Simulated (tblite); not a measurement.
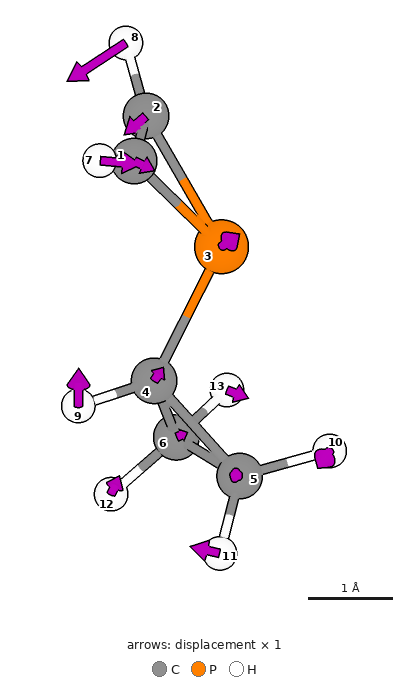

This is a relaxation of C5H7P. The starting structure is drawn; purple arrows show the displacements, at their true length. The two geometries are superimposed by the best rigid fit.

Style: ball-and-stick. Shown from a free direction.

Level of theory: GFN2-xTB geometry optimisation, gas phase (tblite 0.8.0). 

Question: Describe the change and its energy.

Answer: Over 92 geometry steps the energy falls by 54.9 kJ/mol. H8 moves most after the best rigid fit: 0.87 Å. Largest moves by element: H 0.87 Å, P 0.36 Å, C 0.36 Å. Among the contacts that change: C1–H7 1.108 → 1.068 Å, C5–H10 1.119 → 1.081 Å, C4–C5 1.536 → 1.504 Å, C4–H9 1.113 → 1.086 Å. Among the angles between lasting bonds that change: C2–P3–C4 121.4° → 100.5°, C1–P3–C4 112.5° → 100.5°, C2–C1–H7 151.6° → 144.6°. Groups turn about P3–C4 by about 25°.
